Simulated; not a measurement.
## Run report: C$_{2}$H$_{10}$OSi$_{2}$, molecular dynamics (part 2 of 4)

The same run, continued: C$_{2}$H$_{10}$OSi$_{2}$; RKS LDA/STO-3G. It belongs to a series of runs on one base structure; here: dynamics from the highest image of the converged band.

Geometry of the input (Å):
```
C  -2.1718  -0.7364  -0.9443
C  -0.8657  -0.3317  -0.2385
O  0.1883  -0.0770  -1.2389
Si 1.9027  -0.1972  -0.3574
Si 1.6559  0.9551  1.5771
H  -2.0331  -1.6735  -1.5065
H  -2.9667  -0.8884  -0.1962
H  -2.4910  0.0518  -1.6441
H  -0.5438  -1.1300  0.4714
H  -1.0122  0.6004  0.3544
H  0.8816  -1.1225  -1.2254
H  2.5634  0.8181  -1.1933
H  1.1114  2.2940  1.4201
H  0.8073  0.2776  2.5394
H  2.9517  1.1090  2.2114
```

## Log, continued
```
md step   106: t =    53.00 fs  T =   123.3 K  F+E_penalty+E_count = -19698.57593011 eV  E_kin = 0.207122 eV  conserved = -19698.36880860 eV  (20 SCF iters)
md step   107: t =    53.50 fs  T =   126.2 K  F+E_penalty+E_count = -19698.58096375 eV  E_kin = 0.212050 eV  conserved = -19698.36891413 eV  (20 SCF iters)
md step   108: t =    54.00 fs  T =   128.0 K  F+E_penalty+E_count = -19698.58401128 eV  E_kin = 0.215055 eV  conserved = -19698.36895590 eV  (20 SCF iters)
md step   109: t =    54.50 fs  T =   128.3 K  F+E_penalty+E_count = -19698.58442554 eV  E_kin = 0.215511 eV  conserved = -19698.36891483 eV  (20 SCF iters)
md step   110: t =    55.00 fs  T =   127.4 K  F+E_penalty+E_count = -19698.58285584 eV  E_kin = 0.214051 eV  conserved = -19698.36880528 eV  (20 SCF iters)
md step   111: t =    55.50 fs  T =   126.4 K  F+E_penalty+E_count = -19698.58102351 eV  E_kin = 0.212355 eV  conserved = -19698.36866832 eV  (20 SCF iters)
md step   112: t =    56.00 fs  T =   126.5 K  F+E_penalty+E_count = -19698.58107541 eV  E_kin = 0.212518 eV  conserved = -19698.36855727 eV  (20 SCF iters)
md step   113: t =    56.50 fs  T =   128.7 K  F+E_penalty+E_count = -19698.58474546 eV  E_kin = 0.216226 eV  conserved = -19698.36851904 eV  (20 SCF iters)
md step   114: t =    57.00 fs  T =   133.3 K  F+E_penalty+E_count = -19698.59262785 eV  E_kin = 0.224055 eV  conserved = -19698.36857279 eV  (19 SCF iters)
md step   115: t =    57.50 fs  T =   140.0 K  F+E_penalty+E_count = -19698.60387820 eV  E_kin = 0.235178 eV  conserved = -19698.36870001 eV  (20 SCF iters)
md step   116: t =    58.00 fs  T =   147.4 K  F+E_penalty+E_count = -19698.61651219 eV  E_kin = 0.247664 eV  conserved = -19698.36884828 eV  (20 SCF iters)
md step   117: t =    58.50 fs  T =   154.3 K  F+E_penalty+E_count = -19698.62821439 eV  E_kin = 0.259259 eV  conserved = -19698.36895586 eV  (20 SCF iters)
md step   118: t =    59.00 fs  T =   159.7 K  F+E_penalty+E_count = -19698.63729128 eV  E_kin = 0.268310 eV  conserved = -19698.36898105 eV  (20 SCF iters)
md step   119: t =    59.50 fs  T =   163.3 K  F+E_penalty+E_count = -19698.64331439 eV  E_kin = 0.274392 eV  conserved = -19698.36892285 eV  (20 SCF iters)
md step   120: t =    60.00 fs  T =   165.6 K  F+E_penalty+E_count = -19698.64714305 eV  E_kin = 0.278323 eV  conserved = -19698.36882003 eV  (20 SCF iters)
md step   121: t =    60.50 fs  T =   167.6 K  F+E_penalty+E_count = -19698.65033461 eV  E_kin = 0.281602 eV  conserved = -19698.36873226 eV  (21 SCF iters)
md step   122: t =    61.00 fs  T =   169.9 K  F+E_penalty+E_count = -19698.65424884 eV  E_kin = 0.285544 eV  conserved = -19698.36870501 eV  (21 SCF iters)
md step   123: t =    61.50 fs  T =   172.9 K  F+E_penalty+E_count = -19698.65932156 eV  E_kin = 0.290568 eV  conserved = -19698.36875372 eV  (23 SCF iters)
md step   124: t =    62.00 fs  T =   176.1 K  F+E_penalty+E_count = -19698.66483022 eV  E_kin = 0.295974 eV  conserved = -19698.36885591 eV  (27 SCF iters)
md step   125: t =    62.50 fs  T =   178.7 K  F+E_penalty+E_count = -19698.66922865 eV  E_kin = 0.300262 eV  conserved = -19698.36896691 eV  (27 SCF iters)
md step   126: t =    63.00 fs  T =   179.6 K  F+E_penalty+E_count = -19698.67082882 eV  E_kin = 0.301786 eV  conserved = -19698.36904251 eV  (27 SCF iters)
md step   127: t =    63.50 fs  T =   178.2 K  F+E_penalty+E_count = -19698.66849754 eV  E_kin = 0.299444 eV  conserved = -19698.36905361 eV  (27 SCF iters)
md step   128: t =    64.00 fs  T =   174.4 K  F+E_penalty+E_count = -19698.66211154 eV  E_kin = 0.293117 eV  conserved = -19698.36899435 eV  (27 SCF iters)
md step   129: t =    64.50 fs  T =   168.9 K  F+E_penalty+E_count = -19698.65265453 eV  E_kin = 0.283775 eV  conserved = -19698.36887983 eV  (27 SCF iters)
md step   130: t =    65.00 fs  T =   162.6 K  F+E_penalty+E_count = -19698.64197698 eV  E_kin = 0.273236 eV  conserved = -19698.36874086 eV  (27 SCF iters)
md step   131: t =    65.50 fs  T =   156.9 K  F+E_penalty+E_count = -19698.63229916 eV  E_kin = 0.263682 eV  conserved = -19698.36861761 eV  (21 SCF iters)
md step   132: t =    66.00 fs  T =   153.0 K  F+E_penalty+E_count = -19698.62556844 eV  E_kin = 0.257019 eV  conserved = -19698.36854976 eV  (21 SCF iters)
md step   133: t =    66.50 fs  T =   151.3 K  F+E_penalty+E_count = -19698.62283755 eV  E_kin = 0.254276 eV  conserved = -19698.36856191 eV  (21 SCF iters)
md step   134: t =    67.00 fs  T =   151.9 K  F+E_penalty+E_count = -19698.62389463 eV  E_kin = 0.255246 eV  conserved = -19698.36864902 eV  (20 SCF iters)
md step   135: t =    67.50 fs  T =   153.9 K  F+E_penalty+E_count = -19698.62735353 eV  E_kin = 0.258579 eV  conserved = -19698.36877483 eV  (20 SCF iters)
md step   136: t =    68.00 fs  T =   156.1 K  F+E_penalty+E_count = -19698.63121997 eV  E_kin = 0.262332 eV  conserved = -19698.36888826 eV  (20 SCF iters)
md step   137: t =    68.50 fs  T =   157.5 K  F+E_penalty+E_count = -19698.63367889 eV  E_kin = 0.264729 eV  conserved = -19698.36895010 eV  (20 SCF iters)
md step   138: t =    69.00 fs  T =   157.6 K  F+E_penalty+E_count = -19698.63370416 eV  E_kin = 0.264753 eV  conserved = -19698.36895110 eV  (20 SCF iters)
md step   139: t =    69.50 fs  T =   156.1 K  F+E_penalty+E_count = -19698.63121647 eV  E_kin = 0.262306 eV  conserved = -19698.36891014 eV  (20 SCF iters)
md step   140: t =    70.00 fs  T =   153.5 K  F+E_penalty+E_count = -19698.62681388 eV  E_kin = 0.257958 eV  conserved = -19698.36885634 eV  (21 SCF iters)
md step   141: t =    70.50 fs  T =   150.3 K  F+E_penalty+E_count = -19698.62133725 eV  E_kin = 0.252528 eV  conserved = -19698.36880963 eV  (21 SCF iters)
md step   142: t =    71.00 fs  T =   146.9 K  F+E_penalty+E_count = -19698.61554637 eV  E_kin = 0.246770 eV  conserved = -19698.36877611 eV  (21 SCF iters)
md step   143: t =    71.50 fs  T =   143.6 K  F+E_penalty+E_count = -19698.60999946 eV  E_kin = 0.241245 eV  conserved = -19698.36875456 eV  (21 SCF iters)
md step   144: t =    72.00 fs  T =   140.6 K  F+E_penalty+E_count = -19698.60505674 eV  E_kin = 0.236313 eV  conserved = -19698.36874424 eV  (23 SCF iters)
md step   145: t =    72.50 fs  T =   138.1 K  F+E_penalty+E_count = -19698.60088890 eV  E_kin = 0.232142 eV  conserved = -19698.36874704 eV  (21 SCF iters)
md step   146: t =    73.00 fs  T =   136.1 K  F+E_penalty+E_count = -19698.59744648 eV  E_kin = 0.228682 eV  conserved = -19698.36876449 eV  (20 SCF iters)
md step   147: t =    73.50 fs  T =   134.3 K  F+E_penalty+E_count = -19698.59443677 eV  E_kin = 0.225641 eV  conserved = -19698.36879618 eV  (20 SCF iters)
md step   148: t =    74.00 fs  T =   132.4 K  F+E_penalty+E_count = -19698.59136878 eV  E_kin = 0.222538 eV  conserved = -19698.36883054 eV  (20 SCF iters)
md step   149: t =    74.50 fs  T =   130.3 K  F+E_penalty+E_count = -19698.58772213 eV  E_kin = 0.218870 eV  conserved = -19698.36885242 eV  (20 SCF iters)
md step   150: t =    75.00 fs  T =   127.5 K  F+E_penalty+E_count = -19698.58317475 eV  E_kin = 0.214325 eV  conserved = -19698.36884983 eV  (20 SCF iters)
md step   151: t =    75.50 fs  T =   124.4 K  F+E_penalty+E_count = -19698.57777806 eV  E_kin = 0.208957 eV  conserved = -19698.36882128 eV  (20 SCF iters)
md step   152: t =    76.00 fs  T =   120.9 K  F+E_penalty+E_count = -19698.57197259 eV  E_kin = 0.203195 eV  conserved = -19698.36877796 eV  (20 SCF iters)
md step   153: t =    76.50 fs  T =   117.7 K  F+E_penalty+E_count = -19698.56643257 eV  E_kin = 0.197699 eV  conserved = -19698.36873344 eV  (20 SCF iters)
md step   154: t =    77.00 fs  T =   115.0 K  F+E_penalty+E_count = -19698.56185984 eV  E_kin = 0.193163 eV  conserved = -19698.36869645 eV  (20 SCF iters)
md step   155: t =    77.50 fs  T =   113.2 K  F+E_penalty+E_count = -19698.55884500 eV  E_kin = 0.190176 eV  conserved = -19698.36866859 eV  (20 SCF iters)
md step   156: t =    78.00 fs  T =   112.6 K  F+E_penalty+E_count = -19698.55781999 eV  E_kin = 0.189167 eV  conserved = -19698.36865270 eV  (20 SCF iters)
md step   157: t =    78.50 fs  T =   113.3 K  F+E_penalty+E_count = -19698.55901179 eV  E_kin = 0.190357 eV  conserved = -19698.36865480 eV  (20 SCF iters)
md step   158: t =    79.00 fs  T =   115.3 K  F+E_penalty+E_count = -19698.56235185 eV  E_kin = 0.193670 eV  conserved = -19698.36868140 eV  (20 SCF iters)
md step   159: t =    79.50 fs  T =   118.2 K  F+E_penalty+E_count = -19698.56739768 eV  E_kin = 0.198668 eV  conserved = -19698.36872921 eV  (20 SCF iters)
md step   160: t =    80.00 fs  T =   121.8 K  F+E_penalty+E_count = -19698.57339020 eV  E_kin = 0.204606 eV  conserved = -19698.36878438 eV  (20 SCF iters)
md step   161: t =    80.50 fs  T =   125.4 K  F+E_penalty+E_count = -19698.57946774 eV  E_kin = 0.210638 eV  conserved = -19698.36882994 eV  (20 SCF iters)
md step   162: t =    81.00 fs  T =   128.6 K  F+E_penalty+E_count = -19698.58492538 eV  E_kin = 0.216069 eV  conserved = -19698.36885602 eV  (20 SCF iters)
md step   163: t =    81.50 fs  T =   131.2 K  F+E_penalty+E_count = -19698.58936229 eV  E_kin = 0.220498 eV  conserved = -19698.36886416 eV  (20 SCF iters)
md step   164: t =    82.00 fs  T =   133.2 K  F+E_penalty+E_count = -19698.59264638 eV  E_kin = 0.223780 eV  conserved = -19698.36886651 eV  (20 SCF iters)
md step   165: t =    82.50 fs  T =   134.4 K  F+E_penalty+E_count = -19698.59473959 eV  E_kin = 0.225865 eV  conserved = -19698.36887429 eV  (20 SCF iters)
md step   166: t =    83.00 fs  T =   134.9 K  F+E_penalty+E_count = -19698.59552402 eV  E_kin = 0.226632 eV  conserved = -19698.36889230 eV  (20 SCF iters)
md step   167: t =    83.50 fs  T =   134.4 K  F+E_penalty+E_count = -19698.59474297 eV  E_kin = 0.225831 eV  conserved = -19698.36891166 eV  (23 SCF iters)
md step   168: t =    84.00 fs  T =   132.8 K  F+E_penalty+E_count = -19698.59212981 eV  E_kin = 0.223215 eV  conserved = -19698.36891470 eV  (27 SCF iters)
md step   169: t =    84.50 fs  T =   130.2 K  F+E_penalty+E_count = -19698.58767615 eV  E_kin = 0.218793 eV  conserved = -19698.36888282 eV  (27 SCF iters)
md step   170: t =    85.00 fs  T =   126.8 K  F+E_penalty+E_count = -19698.58190433 eV  E_kin = 0.213094 eV  conserved = -19698.36881047 eV  (27 SCF iters)
md step   171: t =    85.50 fs  T =   123.3 K  F+E_penalty+E_count = -19698.57594706 eV  E_kin = 0.207235 eV  conserved = -19698.36871209 eV  (27 SCF iters)
md step   172: t =    86.00 fs  T =   120.6 K  F+E_penalty+E_count = -19698.57131365 eV  E_kin = 0.202693 eV  conserved = -19698.36862082 eV  (27 SCF iters)
md step   173: t =    86.50 fs  T =   119.5 K  F+E_penalty+E_count = -19698.56938114 eV  E_kin = 0.200807 eV  conserved = -19698.36857409 eV  (27 SCF iters)
md step   174: t =    87.00 fs  T =   120.3 K  F+E_penalty+E_count = -19698.57082303 eV  E_kin = 0.202226 eV  conserved = -19698.36859660 eV  (27 SCF iters)
md step   175: t =    87.50 fs  T =   122.9 K  F+E_penalty+E_count = -19698.57523560 eV  E_kin = 0.206546 eV  conserved = -19698.36868914 eV  (27 SCF iters)
md step   176: t =    88.00 fs  T =   126.3 K  F+E_penalty+E_count = -19698.58113627 eV  E_kin = 0.212310 eV  conserved = -19698.36882661 eV  (27 SCF iters)
md step   177: t =    88.50 fs  T =   129.4 K  F+E_penalty+E_count = -19698.58636450 eV  E_kin = 0.217399 eV  conserved = -19698.36896560 eV  (27 SCF iters)
md step   178: t =    89.00 fs  T =   130.8 K  F+E_penalty+E_count = -19698.58876844 eV  E_kin = 0.219711 eV  conserved = -19698.36905772 eV  (27 SCF iters)
md step   179: t =    89.50 fs  T =   129.7 K  F+E_penalty+E_count = -19698.58695218 eV  E_kin = 0.217883 eV  conserved = -19698.36906924 eV  (27 SCF iters)
md step   180: t =    90.00 fs  T =   126.0 K  F+E_penalty+E_count = -19698.58079762 eV  E_kin = 0.211803 eV  conserved = -19698.36899454 eV  (27 SCF iters)
md step   181: t =    90.50 fs  T =   120.6 K  F+E_penalty+E_count = -19698.57154644 eV  E_kin = 0.202688 eV  conserved = -19698.36885882 eV  (27 SCF iters)
md step   182: t =    91.00 fs  T =   114.7 K  F+E_penalty+E_count = -19698.56139667 eV  E_kin = 0.192687 eV  conserved = -19698.36870934 eV  (27 SCF iters)
md step   183: t =    91.50 fs  T =   109.6 K  F+E_penalty+E_count = -19698.55275696 eV  E_kin = 0.184159 eV  conserved = -19698.36859783 eV  (21 SCF iters)
md step   184: t =    92.00 fs  T =   106.4 K  F+E_penalty+E_count = -19698.54742733 eV  E_kin = 0.178864 eV  conserved = -19698.36856298 eV  (21 SCF iters)
md step   185: t =    92.50 fs  T =   105.6 K  F+E_penalty+E_count = -19698.54598566 eV  E_kin = 0.177368 eV  conserved = -19698.36861761 eV  (24 SCF iters)
md step   186: t =    93.00 fs  T =   106.4 K  F+E_penalty+E_count = -19698.54758863 eV  E_kin = 0.178846 eV  conserved = -19698.36874267 eV  (21 SCF iters)
md step   187: t =    93.50 fs  T =   107.9 K  F+E_penalty+E_count = -19698.55027641 eV  E_kin = 0.181385 eV  conserved = -19698.36889120 eV  (21 SCF iters)
md step   188: t =    94.00 fs  T =   108.7 K  F+E_penalty+E_count = -19698.55171369 eV  E_kin = 0.182710 eV  conserved = -19698.36900392 eV  (21 SCF iters)
md step   189: t =    94.50 fs  T =   107.8 K  F+E_penalty+E_count = -19698.55012194 eV  E_kin = 0.181091 eV  conserved = -19698.36903078 eV  (27 SCF iters)
md step   190: t =    95.00 fs  T =   104.8 K  F+E_penalty+E_count = -19698.54503882 eV  E_kin = 0.176080 eV  conserved = -19698.36895868 eV  (27 SCF iters)
md step   191: t =    95.50 fs  T =   100.4 K  F+E_penalty+E_count = -19698.53752823 eV  E_kin = 0.168710 eV  conserved = -19698.36881848 eV  (21 SCF iters)
md step   192: t =    96.00 fs  T =    95.8 K  F+E_penalty+E_count = -19698.52970710 eV  E_kin = 0.161034 eV  conserved = -19698.36867286 eV  (21 SCF iters)
md step   193: t =    96.50 fs  T =    92.4 K  F+E_penalty+E_count = -19698.52379089 eV  E_kin = 0.155207 eV  conserved = -19698.36858391 eV  (21 SCF iters)
md step   194: t =    97.00 fs  T =    90.8 K  F+E_penalty+E_count = -19698.52114715 eV  E_kin = 0.152567 eV  conserved = -19698.36858047 eV  (21 SCF iters)
md step   195: t =    97.50 fs  T =    91.2 K  F+E_penalty+E_count = -19698.52184556 eV  E_kin = 0.153200 eV  conserved = -19698.36864602 eV  (20 SCF iters)
md step   196: t =    98.00 fs  T =    92.9 K  F+E_penalty+E_count = -19698.52489113 eV  E_kin = 0.156156 eV  conserved = -19698.36873475 eV  (20 SCF iters)
md step   197: t =    98.50 fs  T =    95.3 K  F+E_penalty+E_count = -19698.52892115 eV  E_kin = 0.160122 eV  conserved = -19698.36879879 eV  (20 SCF iters)
md step   198: t =    99.00 fs  T =    97.7 K  F+E_penalty+E_count = -19698.53293542 eV  E_kin = 0.164122 eV  conserved = -19698.36881362 eV  (20 SCF iters)
md step   199: t =    99.50 fs  T =    99.9 K  F+E_penalty+E_count = -19698.53668681 eV  E_kin = 0.167903 eV  conserved = -19698.36878414 eV  (20 SCF iters)
these checks for a lower state are left out or cut short: starts, cluster_reference, orbital_swaps, neighbouring_geometries, increment
610 factors; integrals over basis functions are off by at most 2.6e-5 eV
mean field -19698.54062063 eV, -723.9080156577 hartree, gradient 2.6e-5 eV, S^2 0.000000; 0 other end points of the search recorded, 0 dependent functions left out
the calculation of the forces begins
reference -19698.54064621 eV, -723.9080165977 hartree; 29, 29 occupied and 14, 14 virtual orbitals, 610 factors
610 factors; integrals over basis functions are off by at most 2.6e-5 eV
mean field evaluation 1440: about -19697.5526 eV, gradient 1.7e1 eV
mean field -19698.54062063 eV, -723.9080156577 hartree, gradient 2.6e-5 eV, S^2 0.000000; 1 other end points of the search recorded, 0 dependent functions left out
the calculation of the forces begins
reference -19698.54064621 eV, -723.9080165977 hartree; 29, 29 occupied and 14, 14 virtual orbitals, 610 factors
md step   200: t =   100.00 fs  T =   102.3 K  F+E_penalty+E_count = -19698.54062063 eV  E_kin = 0.171885 eV  conserved = -19698.36873581 eV  (24 SCF iters)
```

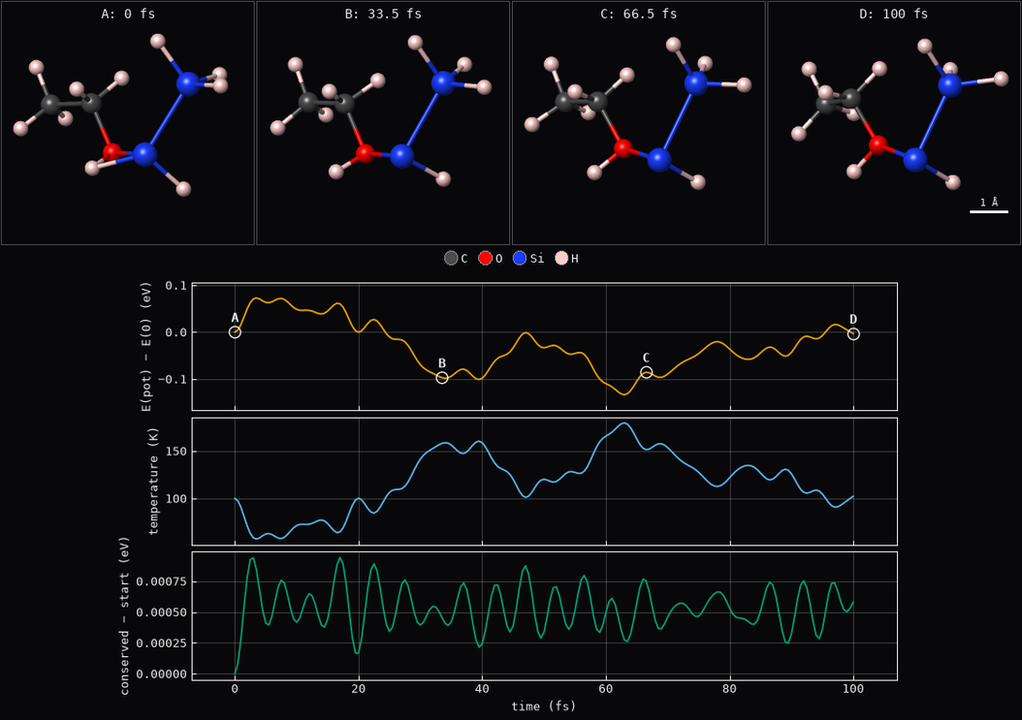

Fig. 1: Frames of the molecular dynamics (ball-and-stick, seen at a tilt) above the curves, on which the letters mark them. The trajectory kept here has 201 frames over 100 fs. The temperature starts at 100 K, ranges from 57 to 180 K and averages 131 K over the second half. The potential energy ends 0.003 eV below its first value. The conserved quantity stays within 0.00094 eV. After an unweighted best fit of the last frame on the first, the root-mean-square displacement is 0.56 Å, and H15 has moved furthest (0.96 Å).

```
Total energy: -19698.54064621 eV, -723.9080165977 hartree
Atom 0 at    -2.133518    -0.451850    -0.943424 Å, force    -0.567165     0.645817    -0.041274 eV/Å
Atom 1 at    -0.885826    -0.550224    -0.076776 Å, force     0.287077     0.537084    -0.087954 eV/Å
Atom 2 at     0.219589    -0.161168    -0.980196 Å, force     0.303540     0.151309     0.016839 eV/Å
Atom 3 at     2.111887    -0.207736    -0.402112 Å, force    -0.065746    -0.220566    -1.085554 eV/Å
Atom 4 at     1.495870     0.939490     1.437720 Å, force     0.352682     0.405123     0.872612 eV/Å
Atom 5 at    -2.130578    -1.174257    -1.774401 Å, force    -0.021842    -0.326985     0.159320 eV/Å
Atom 6 at    -3.034916    -0.572950    -0.327475 Å, force    -0.178283    -0.219055    -0.048257 eV/Å
Atom 7 at    -2.180317     0.555090    -1.405722 Å, force     0.027896    -0.128322     0.236673 eV/Å
Atom 8 at    -0.713428    -1.556762     0.351281 Å, force     0.000575    -0.385605    -0.006678 eV/Å
Atom 9 at    -0.865242     0.194194     0.774105 Å, force    -0.056262    -0.395594    -0.698379 eV/Å
Atom 10 at     0.004254    -0.651321    -1.863477 Å, force     0.402544     0.058431     0.535627 eV/Å
Atom 11 at     2.247722     1.074248    -1.213139 Å, force     0.014067    -0.372824     0.415077 eV/Å
Atom 12 at     0.305632     1.699310     1.174354 Å, force    -0.481402     0.395708     0.090370 eV/Å
Atom 13 at     1.141616     0.120299     2.592827 Å, force    -0.026823     0.030173    -0.156330 eV/Å
Atom 14 at     2.409786     1.927508     2.007372 Å, force     0.009140    -0.174692    -0.202092 eV/Å
Dipole moment:    -0.921896    -0.383679    -0.473723 e Å
```

## Trajectory as extended XYZ (Å, eV, eV/Å), 31 of the 201 frames kept, from step=0 to step=200
```
15
Properties=species:S:1:pos:R:3:forces:R:3 step=0 time_fs=0.0 energy=-19698.53735 temperature=100.0
C    -2.1718   -0.7364   -0.9443   -0.0028  -0.0002  -0.0013
C    -0.8657   -0.3317   -0.2385    0.0019  -0.0009   0.0193
O     0.1883   -0.0770   -1.2390    0.0009   0.0096  -0.0209
Si    1.9027   -0.1972   -0.3574    0.0041  -0.0062   0.0122
Si    1.6559    0.9551    1.5771   -0.0012   0.0038  -0.0064
H    -2.0331   -1.6735   -1.5065   -0.0017   0.0001  -0.0005
H    -2.9667   -0.8884   -0.1962   -0.0022   0.0013  -0.0016
H    -2.4910    0.0518   -1.6441    0.0007   0.0014  -0.0003
H    -0.5438   -1.1300    0.4714    0.0016   0.0003  -0.0042
H    -1.0122    0.6004    0.3544   -0.0018  -0.0036   0.0012
H     0.8816   -1.1225   -1.2254    0.0012  -0.0052   0.0016
H     2.5634    0.8181   -1.1933   -0.0016   0.0011   0.0014
H     1.1114    2.2940    1.4201   -0.0023  -0.0017   0.0007
H     0.8073    0.2776    2.5394    0.0022  -0.0024   0.0000
H     2.9517    1.1090    2.2114    0.0010   0.0025  -0.0012
```

Time and hardware: the LDA/STO-3G dynamics run behind this (15 atoms in its input) took 6.3 min (wall time) on one thread of Arm Neoverse V2, with a peak memory of 0.098 GiB. Launch command: `dft run input.yaml --threads 1 --pin off --max-ram 2048MiB --backend cpu --events-out ev --progress --plain --runs-dir out`. The host was shared with other jobs. The program was a development build.
